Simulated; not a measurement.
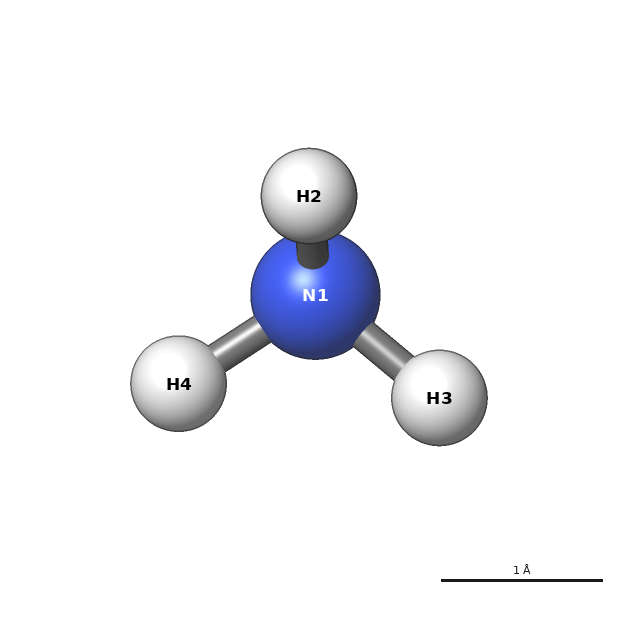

Source: calculation with the program.

Atoms carry their numbers in the input. Geometry: a fixed input geometry, not necessarily a minimum.

Which atoms are bonded, and how long are the bonds?

```csv
bond,length (Å),order
N1–H2,1.014,single
N1–H3,1.014,single
N1–H4,1.014,single
```
